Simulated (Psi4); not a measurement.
# Run report: SnCl2, single-point calculation

SnCl2, computed with MP2/def2-SVP, RHF (Psi4 1.11).

The run did not end well. The geometry comes from this level: GFN2-xTB.

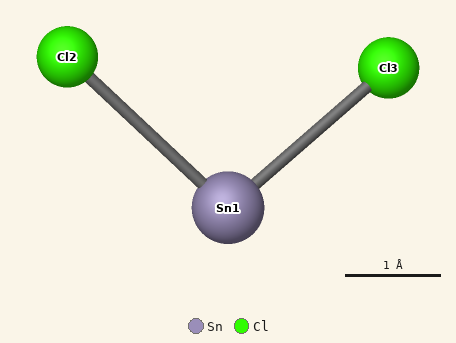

**Figure 1.** The structure as given in the input (ball-and-stick view, seen at a tilt; atoms are numbered from 1 in the order of the input). Sticks mark near contacts. Bond lengths as drawn: Cl–Sn 2.38 Å.

## Input file (job.py)
```python
import psi4

psi4.set_memory('1600 MB')
psi4.set_num_threads(1)
psi4.core.set_output_file('run.log', False)

with open('cl2sn.xyz') as f:
    atoms = ''.join(f.readlines()[2:])
m = psi4.geometry('0 1\n' + atoms + '')

psi4.set_options({
    'reference': 'rhf',
    'num_frozen_docc': 14,
    'mp2_type': 'df',
    'damping_percentage': 60,
    'maxiter': 60,
})

E = psi4.energy('mp2/def2-SVP')
print('E =', round(E, 9))
for k, v in sorted(psi4.core.scalar_variables().items()):
    print(f'{k:45s} {v:18.10f}')
```

## File cl2sn.xyz
```
3
Cl2Sn
Sn     0.004910    -0.007160    -1.023740
Cl     1.812600    -0.019020     0.521020
Cl    -1.817510     0.026180     0.502720
```

Hardware: 1 thread of Intel Xeon @ 2.50GHz (Skylake/Cascade Lake), 16 GiB of memory available, shared host.

Run as:
```bash
python job.py
```

## The program's output
```
SCF Algorithm Type (re)set to DF.

   => Loading Basis Set <=

    Name: DEF2-SVP
    Role: ORBITAL
    Keyword: BASIS

    !!!  WARNING: ECP capability is in beta. Please check occupations closely.  !!!

         ---------------------------------------------------------
                                   SCF
                              RHF Reference
                        1 Threads,   1525 MiB Core
         ---------------------------------------------------------

  ==> Geometry <==

    Molecular point group: cs
    Full point group: Cs

    Geometry (in Angstrom), charge = 0, multiplicity = 1:

       Center              X                  Y                   Z               Mass
    ------------   -----------------  -----------------  -----------------  -----------------
         SN          -0.002762481433    -0.565737851974     0.000000000000   119.902201630000
         CL          -1.810459656759     0.979059278920     0.000000000000    34.968852682000
         CL           1.819931732059     0.960758839049     0.000000000000    34.968852682000

  Running in cs symmetry.

  Rotational constants: A =      0.16183  B =      0.07315  C =      0.05038 [cm^-1]
  Rotational constants: A =   4851.46719  B =   2193.04665  C =   1510.32337 [MHz]
  Nuclear repulsion =  208.601236606419718

  Charge       = 0
  Multiplicity = 1
  Electrons    = 56
  Nalpha       = 28
  Nbeta        = 28

  ==> Algorithm <==

  SCF Algorithm Type is DF.
  DIIS enabled.
  MOM disabled.
  Fractional occupation disabled.
  Guess Type is SAD.
  Energy threshold   = 1.00e-08
  Density threshold  = 1.00e-08
  Integral threshold = 1.00e-12

  ==> Primary Basis <==

  Basis Set: DEF2-SVP
    Blend: DEF2-SVP
    Number of shells: 26
    Number of basis functions: 62
    Number of Cartesian functions: 66
    Spherical Harmonics?: true
    Max angular momentum: 2

  Core potential: DEF2-SVP
    Number of shells: 4
    Number of ECP primitives: 18
    Number of ECP core electrons: 28
    Max angular momentum: 3

   => Loading Basis Set <=

    Name: (DEF2-SVP AUX)
    Role: JKFIT
    Keyword: DF_BASIS_SCF

  ==> Integral Setup <==

  DFHelper Memory: AOs need 0.016 GiB; user supplied 1.118 GiB.
  SCF_SUBTYPE=INCORE selected. In-core MEM_DF algorithm will be used.
  Using in-core AOs.

  ==> MemDFJK: Density-Fitted J/K Matrices <==

    J tasked:                   Yes
    K tasked:                   Yes
    wK tasked:                   No
    Memory [MiB]:              1144
    Algorithm:                 Core
    Schwarz Cutoff:           1E-12
    Mask sparsity (%):       3.0697
    Fitting Condition:        1E-10

   => Auxiliary Basis Set <=

  Basis Set: (DEF2-SVP AUX)
    Blend: DEF2-UNIVERSAL-JKFIT
    Number of shells: 122
    Number of basis functions: 474
    Number of Cartesian functions: 619
    Spherical Harmonics?: true
    Max angular momentum: 5

  Minimum eigenvalue in the overlap matrix is 2.9679994900E-02.
  Reciprocal condition number of the overlap matrix is 9.1601646264E-03.
    Using symmetric orthogonalization.

  ==> Pre-Iterations <==

  SCF Guess: Superposition of Atomic Densities via on-the-fly atomic UHF (no occupation information).

   -------------------------
    Irrep   Nso     Nmo
   -------------------------
     A'        44      44
     A"        18      18
   -------------------------
    Total      62      62
   -------------------------

  ==> Iterations <==

                           Total Energy        Delta E     RMS |[F,P]|

   @DF-RHF iter SAD: -1130.28870701071628   -1.13029e+03   0.00000e+00
   @DF-RHF iter   1: -1132.12437590526633   -1.83567e+00   5.56439e-03 ADIIS/DIIS
   @DF-RHF iter   2: -1132.16364764188552   -3.92717e-02   2.19140e-03 ADIIS/DIIS/DAMP=60%
   @DF-RHF iter   3: -1131.85586640152610    3.07781e-01   1.07183e-03 ADIIS/DIIS/DAMP=60%
   @DF-RHF iter   4: -1132.05129098372458   -1.95425e-01   1.00092e-03 ADIIS/DIIS/DAMP=60%
   @DF-RHF iter   5: -1132.07185886590833   -2.05679e-02   5.76858e-04 ADIIS/DIIS/DAMP=60%
   @DF-RHF iter   6: -1132.07559934393294   -3.74048e-03   2.63490e-04 ADIIS/DIIS/DAMP=60%
   @DF-RHF iter   7: -1132.14269812613293   -6.70988e-02   2.11115e-04 ADIIS/DIIS/DAMP=60%
   @DF-RHF iter   8: -1132.14106952923066    1.62860e-03   1.85889e-04 ADIIS/DIIS/DAMP=60%
   @DF-RHF iter   9: -1132.15141919596476   -1.03497e-02   1.54110e-04 ADIIS/DIIS/DAMP=60%
[... 41 lines of further cycles ...]
   @DF-RHF iter  51: -1132.16904355589577    4.46975e-04   3.50415e-05 DIIS/DAMP=60%
   @DF-RHF iter  52: -1132.16896664676187    7.69091e-05   3.03618e-05 DIIS/DAMP=60%
   @DF-RHF iter  53: -1132.16897985768378   -1.32109e-05   2.28467e-05 DIIS/DAMP=60%
   @DF-RHF iter  54: -1132.16943755183661   -4.57694e-04   1.26916e-05 DIIS/DAMP=60%
   @DF-RHF iter  55: -1132.16911507224017    3.22480e-04   1.61816e-05 DIIS/DAMP=60%
   @DF-RHF iter  56: -1132.16963045602984   -5.15384e-04   1.24190e-05 DIIS/DAMP=60%
   @DF-RHF iter  57: -1132.16919102256566    4.39433e-04   1.69767e-05 DIIS/DAMP=60%
   @DF-RHF iter  58: -1132.16951536755482   -3.24345e-04   1.34215e-05 DIIS/DAMP=60%
   @DF-RHF iter  59: -1132.16941667375977    9.86938e-05   1.36094e-05 DIIS/DAMP=60%
   @DF-RHF iter  60: -1132.16934213297213    7.45408e-05   1.40172e-05 DIIS/DAMP=60%

PsiException: Could not converge SCF iterations in 60 iterations.

  Failed to converge.
```

## Standard output
```
Traceback (most recent call last):
  [frames left out]
psi4.driver.p4util.exceptions.SCFConvergenceError: Could not converge SCF iterations in 60 iterations.
```

## Outcome

| quantity | value |
| --- | --- |
| outcome | not converged |
| wall time | 3.9 s |
| peak memory | 0.2 GiB |

## What went wrong

Settings chosen away from the usual ones: damping_percentage set to 60. The run did not converge: “psi4.driver.p4util.exceptions.SCFConvergenceError: Could not converge SCF iterations in 60 iterations.” Its last values are not results.
